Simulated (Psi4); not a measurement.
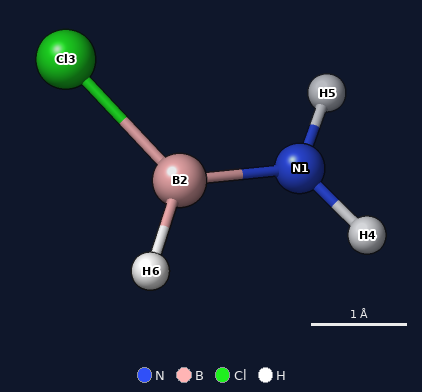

The structure as given in the input (ball-and-stick view, seen at a tilt; atoms are numbered from 1 in the order of the input). Bond lengths as drawn: B–Cl 1.77 Å, B–H 1.19 Å, B–N 1.38 Å and H–N 1.01 Å.

## Single-point calculation, with input and output: BNH₃Cl (charge −1)

The run: single-point calculation of BNH₃Cl, charge −1, multiplicity 2. Method and program: wB97X-V/aug-cc-pVDZ, UKS (Psi4 1.11).

The geometry is that of the parent species in another charge or spin state. The geometry comes from this level: PBE0-D4/def2-TZVP.

Input file (bclh3n.py)
```python
import psi4

psi4.set_memory(2200000000)
psi4.set_num_threads(1)
psi4.set_output_file('output.dat', False)

geom = psi4.geometry("""
-1 2
N     -0.74757565    -0.01473986    -1.24343979
B      0.69844278    -0.30027748     0.91406053
Cl     1.00136587     2.24745128     3.05379742
H     -0.96716183    -1.41597179    -2.50691068
H     -1.66031337     1.59587371    -1.67845474
H      1.75517762    -2.23346731     1.37401987
units au
symmetry c1
""")

psi4.set_options({
    'basis': 'aug-cc-pVDZ',
    'reference': 'uks',
    'puream': True,
    'e_convergence': 1e-09,
    'd_convergence': 1e-08,
    'scf_type': 'pk',
    'dft_radial_points': 99,
    'dft_spherical_points': 590,
    'maxiter': 100,
})

E, wfn = psi4.energy("WB97X-V", molecule=geom, return_wfn=True)
print('E =', round(E, 9))
for k, v in sorted(psi4.core.scalar_variables().items()):
    print(f'{k:45s} {v:18.10f}')
```

Launch command:
```bash
python bclh3n.py
```

What the program printed
```
Psi4 1.11 release

   => Loading Basis Set <=

    Name: AUG-CC-PVDZ
    Role: ORBITAL
    Keyword: BASIS

         ---------------------------------------------------------
                                   SCF
                              UKS Reference
                        1 Threads,   2098 MiB Core
         ---------------------------------------------------------

  ==> Geometry <==

    Molecular point group: c1
    Full point group: C1

    Geometry (in Bohr), charge = -1, multiplicity = 2:

       Center              X                  Y                   Z               Mass
    ------------   -----------------  -----------------  -----------------  -----------------
         N           -1.245292509021    -1.173524839805    -2.776748080038    14.003074004430
         B            0.200725920979    -1.459062459805    -0.619247760038    11.009305360000
         CL           0.503649010979     1.088666300195     1.520489129962    34.968852682000
         H           -1.464878689021    -2.574756769805    -4.040218970038     1.007825032230
         H           -2.158030229021     0.437088730195    -3.211763030038     1.007825032230
         H            1.257460760979    -3.392252289805    -0.159288420038     1.007825032230

  Running in c1 symmetry.

  Rotational constants: A =      1.72123  B =      0.18407  C =      0.16629 [cm^-1]
  Rotational constants: A =  51601.11511  B =   5518.26153  C =   4985.14630 [MHz]
  Nuclear repulsion =   85.398153575896458

  Charge       = -1
  Multiplicity = 2
  Electrons    = 33
  Nalpha       = 17
  Nbeta        = 16

  ==> Algorithm <==

  SCF Algorithm Type is PK.
  DIIS enabled.
  MOM disabled.
  Fractional occupation disabled.
  Guess Type is SAD.
  Energy threshold   = 1.00e-09
  Density threshold  = 1.00e-08
  Integral threshold = 1.00e-12

  ==> Primary Basis <==

  Basis Set: AUG-CC-PVDZ
    Blend: AUG-CC-PVDZ
    Number of shells: 44
    Number of basis functions: 100
    Number of Cartesian functions: 106
    Spherical Harmonics?: true
    Max angular momentum: 2

  ==> DFT Potential <==

   => LibXC <=

    Version 7.1.2

   => Composite Functional: WB97X-V <=

    wB97X-V Hyb-GGA Exchange-Correlation Functional

    Deriv               =              1
    GGA                 =           TRUE
    Meta                =          FALSE

    Exchange Hybrid     =           TRUE
    MP2 Hybrid          =          FALSE

   => Exchange-Correlation Functionals <=

    1.0000   wB97X-V range-separated functional

   => Exact (HF) Exchange <=

    0.8330            HF,LR [omega = 0.3000]
    0.1670               HF

   => LibXC Density Thresholds  <==

    XC_HYB_GGA_XC_WB97X_V:  1.00E-14

   => VV10 Non-Local Parameters <=

    VV10 B              =     6.0000E+00
    VV10 C              =     1.0000E-02

   => Molecular Quadrature <=

    Radial Scheme          =       TREUTLER
    Pruning Scheme         =           NONE
    Nuclear Scheme         =       TREUTLER

    Blocking Scheme        =         OCTREE
    BS radius alpha        =              1
    Pruning alpha          =              1
    Radial Points          =             99
    Spherical Points       =            590
    Total Points           =         337828
    Total Blocks           =           2489
    Max Points             =            256
    Max Functions          =            100
    Weights Tolerance      =       1.00E-15

  ==> Integral Setup <==

  Using in-core PK algorithm.
   Calculation information:
      Number of atoms:                   6
      Number of AO shells:              44
      Number of primitives:            124
      Number of atomic orbitals:       106
      Number of basis functions:       100

      Integral cutoff                 1.00e-12
      Number of threads:                 1

  Performing in-core PK
  Using 38261325 doubles for integral storage.
  We computed 490130 shell quartets total.
  Whereas there are 490545 unique shell quartets.

  Computing range-separated integrals for PK
  We computed 490130 wK shell quartets total.
  Whereas there are 490545 wK unique shell quartets.

  ==> DiskJK: Disk-Based J/K Matrices <==

    J tasked:                  Yes
    K tasked:                  Yes
    wK tasked:                 Yes
    Omega:               3.000E-01
    Memory [MiB]:              762
    Schwarz Cutoff:          1E-12

  Cached 50.0% of DFT collocation blocks in 0.463 [GiB].

  Minimum eigenvalue in the overlap matrix is 2.5275255041E-04.
  Reciprocal condition number of the overlap matrix is 2.8285048882E-05.
    Using symmetric orthogonalization.

  ==> Pre-Iterations <==

  SCF Guess: Superposition of Atomic Densities via on-the-fly atomic UHF (no occupation information).

   -------------------------
    Irrep   Nso     Nmo
   -------------------------
     A        100     100
   -------------------------
    Total     100     100
   -------------------------

  ==> Iterations <==

                        Total Energy        Delta E     RMS |[F,P]|

   @UKS iter SAD:  -540.99920025692404   -5.40999e+02   0.00000e+00
   @UKS iter   1:  -541.21424343163289   -2.15043e-01   7.89516e-03 DIIS/ADIIS
   @UKS iter   2:  -541.08972229948347    1.24521e-01   9.53198e-03 DIIS/ADIIS
   @UKS iter   3:  -541.57411361743425   -4.84391e-01   1.34126e-03 DIIS/ADIIS
   @UKS iter   4:  -541.58922300680581   -1.51094e-02   5.73113e-04 DIIS/ADIIS
   @UKS iter   5:  -541.59212033342465   -2.89733e-03   1.40790e-04 DIIS/ADIIS
   @UKS iter   6:  -541.59279172733613   -6.71394e-04   7.40933e-05 DIIS
   @UKS iter   7:  -541.59306383707292   -2.72110e-04   3.76538e-05 DIIS
   @UKS iter   8:  -541.59319061885674   -1.26782e-04   2.03879e-05 DIIS
   @UKS iter   9:  -541.59325003063475   -5.94118e-05   1.32713e-05 DIIS
   @UKS iter  10:  -541.59328542816570   -3.53975e-05   1.02670e-05 DIIS
   @UKS iter  11:  -541.59331921372416   -3.37856e-05   5.33046e-06 DIIS
   @UKS iter  12:  -541.59332927690457   -1.00632e-05   2.38752e-06 DIIS
   @UKS iter  13:  -541.59333065822261   -1.38132e-06   8.45809e-07 DIIS
   @UKS iter  14:  -541.59333073822586   -8.00032e-08   2.98325e-07 DIIS
   @UKS iter  15:  -541.59333074791334   -9.68748e-09   1.20644e-07 DIIS
   @UKS iter  16:  -541.59333074945550   -1.54216e-09   5.64083e-08 DIIS
   @UKS iter  17:  -541.59333074970743   -2.51930e-10   3.07207e-08 DIIS
   @UKS iter  18:  -541.59333074981919   -1.11754e-10   1.32455e-08 DIIS
   @UKS iter  19:  -541.59333074984022   -2.10321e-11   5.58696e-09 DIIS
  Energy and wave function converged.

  ==> Post-Iterations <==

   Electrons on quadrature grid:
      Nalpha   =   17.0000987022 ; deviation = 9.870e-05
      Nbeta    =   15.9999999043 ; deviation = -9.567e-08
      Ntotal   =   33.0000986065 ; deviation = 9.861e-05

   @Spin Contamination Metric:   1.802781361E-04
   @S^2 Expected:                7.500000000E-01
   @S^2 Observed:                7.501802781E-01
   @S   Expected:                5.000000000E-01
   @S   Observed:                5.000000000E-01

    Orbital Energies [Eh]
    ---------------------

    Alpha Occupied:

       1A   -101.401071     2A    -14.292327     3A     -9.431162
       4A     -7.183647     5A     -7.178444     6A     -7.177236
       7A     -6.766122     8A     -0.881935     9A     -0.829675
      10A     -0.519710    11A     -0.496620    12A     -0.417369
      13A     -0.352630    14A     -0.339312    15A     -0.290416
      16A     -0.263874    17A      0.022141

    Alpha Virtual:

      18A      0.131490    19A      0.137291    20A      0.146725
      21A      0.167929    22A      0.185248    23A      0.199937
      24A      0.217867    25A      0.244418    26A      0.256566
      27A      0.273487    28A      0.288815    29A      0.294582
      30A      0.306430    31A      0.311757    32A      0.339757
      33A      0.360225    34A      0.376556    35A      0.398115
      36A      0.419094    37A      0.430359    38A      0.456720
      39A      0.462766    40A      0.511483    41A      0.533876
      42A      0.547831    43A      0.569889    44A      0.573265
      45A      0.590520    46A      0.602599    47A      0.607845
      48A      0.627904    49A      0.635741    50A      0.670763
      51A      0.687558    52A      0.699656    53A      0.708891
      54A      0.723129    55A      0.731448    56A      0.736395
      57A      0.816200    58A      0.828926    59A      0.861191
      60A      0.898502    61A      0.915691    62A      0.969495
      63A      1.008740    64A      1.009522    65A      1.040389
      66A      1.149879    67A      1.155815    68A      1.236292
      69A      1.237055    70A      1.266082    71A      1.328989
      72A      1.329374    73A      1.377910    74A      1.391233
      75A      1.439716    76A      1.451737    77A      1.454342
      78A      1.514437    79A      1.531058    80A      1.570258
      81A      1.730286    82A      1.831465    83A      1.855515
      84A      1.981478    85A      2.013138    86A      2.102110
      87A      2.146920    88A      2.169377    89A      2.242751
      90A      2.290295    91A      2.361386    92A      2.401061
      93A      2.585500    94A      2.623051    95A      2.652165
      96A      2.682790    97A      2.817935    98A      3.110597
      99A      3.291924   100A      3.452129

    Beta Occupied:

       1A   -101.401045     2A    -14.291502     3A     -9.431133
       4A     -7.183630     5A     -7.178428     6A     -7.177170
       7A     -6.766065     8A     -0.880427     9A     -0.829138
      10A     -0.518418    11A     -0.495518    12A     -0.416452
      13A     -0.352167    14A     -0.339114    15A     -0.289802
      16A     -0.263139

    Beta Virtual:

      17A      0.142659    18A      0.157292    19A      0.166388
      20A      0.187995    21A      0.211263    22A      0.218695
      23A      0.219241    24A      0.229394    25A      0.262711
      26A      0.267936    27A      0.284682    28A      0.310258
      29A      0.311413    30A      0.319063    31A      0.326626
      32A      0.353644    33A      0.366689    34A      0.376604
      35A      0.403721    36A      0.422663    37A      0.435048
      38A      0.457045    39A      0.466960    40A      0.514166
      41A      0.535133    42A      0.550809    43A      0.574188
      44A      0.574783    45A      0.601367    46A      0.604955
      47A      0.615586    48A      0.632921    49A      0.639657
      50A      0.673146    51A      0.688793    52A      0.703330
      53A      0.713409    54A      0.723962    55A      0.733944
      56A      0.745482    57A      0.820167    58A      0.832063
      59A      0.862601    60A      0.899725    61A      0.918160
      62A      0.970894    63A      1.010641    64A      1.011512
      65A      1.041193    66A      1.151078    67A      1.157164
      68A      1.237350    69A      1.237839    70A      1.267258
      71A      1.329221    72A      1.329737    73A      1.379552
      74A      1.391414    75A      1.440930    76A      1.452043
      77A      1.454920    78A      1.515394    79A      1.531173
      80A      1.570696    81A      1.731072    82A      1.832156
      83A      1.856912    84A      1.981927    85A      2.013541
      86A      2.103564    87A      2.147120    88A      2.170809
      89A      2.244158    90A      2.292129    91A      2.362496
      92A      2.403289    93A      2.586510    94A      2.624866
      95A      2.653266    96A      2.684394    97A      2.818778
      98A      3.111837    99A      3.293111   100A      3.453489

    Final Occupation by Irrep:
              A
    DOCC [    16 ]
    SOCC [     1 ]
    NA   [    17 ]
    NB   [    16 ]

  @UKS Final Energy:  -541.59333074984022

   => Energetics <=

    Nuclear Repulsion Energy =             85.3981535758964583
    One-Electron Energy =                -918.3206105229866125
    Two-Electron Energy =                 320.8690778441959424
    DFT Exchange-Correlation Energy =     -29.6733962634718083
    Empirical Dispersion Energy =           0.0000000000000000
    VV10 Nonlocal Energy =                  0.1334446165256885
    Total Energy =                       -541.5933307498403337

  UHF NO Occupations:
  HONO-2 :   15  A 1.9999700
  HONO-1 :   16  A 1.9999665
  HONO-0 :   17  A 1.0000000
  LUNO+0 :   18  A 0.0000335
  LUNO+1 :   19  A 0.0000300
  LUNO+2 :   20  A 0.0000192
  LUNO+3 :   21  A 0.0000051

Computation Completed

Properties will be evaluated at   0.000000,   0.000000,   0.000000 [a0]

Properties computed using the SCF density matrix

 Multipole Moments:

 ------------------------------------------------------------------------------------
     Multipole            Electronic (a.u.)      Nuclear  (a.u.)        Total (a.u.)
 ------------------------------------------------------------------------------------

 L = 1.  Multiply by 2.5417464519 to convert [e a0] to [Debye]
 Dipole X            :          3.4941118           -1.5168329            1.9772788
 Dipole Y            :          4.1860751           -2.5325794            1.6534957
 Dipole Z            :          8.3698687           -4.0964306            4.2734381
 Magnitude           :                                                    4.9905865

 ------------------------------------------------------------------------------------

	total time  =         91 seconds =       1.52 minutes
```

Standard output
```
E = -541.59333075
CURRENT ENERGY                                   -541.5933307498
CURRENT REFERENCE ENERGY                         -541.5933307498
DD SOLVATION ENERGY                                 0.0000000000
DFT FUNCTIONAL TOTAL ENERGY                      -541.5933307498
DFT TOTAL ENERGY                                 -541.5933307498
DFT VV10 ENERGY                                     0.1334446165
DFT XC ENERGY                                     -29.6733962635
GRID ELECTRONS ALPHA                               17.0000987022
GRID ELECTRONS BETA                                15.9999999043
GRID ELECTRONS TOTAL                               33.0000986065
NUCLEAR REPULSION ENERGY                           85.3981535759
ONE-ELECTRON ENERGY                              -918.3206105230
PCM POLARIZATION ENERGY                             0.0000000000
PE ENERGY                                           0.0000000000
SCF ITERATION ENERGY                             -541.5933307498
SCF ITERATIONS                                     19.0000000000
SCF TOTAL ENERGY                                 -541.5933307498
TWO-ELECTRON ENERGY                               320.8690778442
XC GRID RADIAL POINTS                              99.0000000000
XC GRID SPHERICAL POINTS                          590.0000000000
XC GRID TOTAL POINTS                           337828.0000000000
```

Summary

| quantity | value |
| --- | --- |
| outcome | converged |
| total energy | −541.593331 hartree |
| basis functions | 100 |
| ⟨S²⟩ | 0.750 |
| hardware | 1 thread of AMD EPYC (Zen 5), 32 GiB of memory available, shared host |
| wall time | 92 s |
| peak memory | 1.1 GiB |

Notes

Further notes kept with the run: unbound anion.
